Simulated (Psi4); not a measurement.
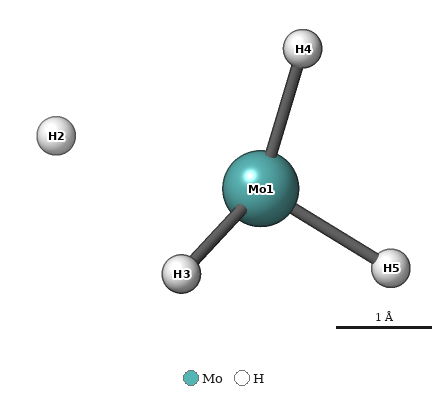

The structure (ball-and-stick view, seen at a tilt; atoms are numbered from 1 in the order of the input). Sticks mark near contacts.

# Run report: MoH$_{4}$, energy and gradient calculation

MoH$_{4}$, computed with r2SCAN/def2-TZVP, RKS (Psi4 1.11).

A bond length was changed on purpose from its optimised value. The run did not end well.

File result.json
```
{
 "driver": "gradient",
 "model": {
  "method": "r2scan",
  "basis": "def2-TZVP"
 }
}
```

This output came from the following input.

Input file (input.json)
```
{
 "schema_name": "qcschema_input",
 "schema_version": 1,
 "molecule": {
  "schema_name": "qcschema_molecule",
  "schema_version": 2,
  "symbols": ["Mo", "H", "H", "H", "H"],
  "geometry": [-0.03012223, 0.05059175, -3.7983514, 0.02080588, -0.03530008, 3.16079371, 2.94572398, 0.06236474, -4.86608446, -1.53466548, 2.63872285, -4.81506185, -1.51283915, -2.5289789, -4.86493172],
  "molecular_charge": 0,
  "molecular_multiplicity": 1,
  "fix_symmetry": "c1"
 },
 "driver": "gradient",
 "model": {
  "method": "r2scan",
  "basis": "def2-TZVP"
 },
 "keywords": {
  "puream": true,
  "e_convergence": 1e-09,
  "d_convergence": 1e-06,
  "scf_type": "pk",
  "dft_radial_points": 99,
  "dft_spherical_points": 590,
  "maxiter": 150,
  "orbital_optimizer_package": "ooo"
 }
}
```

Launched with:
```bash
psi4 --qcschema input.json -n 1 --memory 1600MB
```

Outcome

```csv
quantity,value
outcome,stopped at the time limit
hardware,"1 thread of Intel Xeon (Granite Rapids), 16 GiB of memory available, shared host"
wall time,1.9 min
peak memory,0.79 GiB
```

What went wrong

The run was cut off by its time limit, so the output is incomplete.
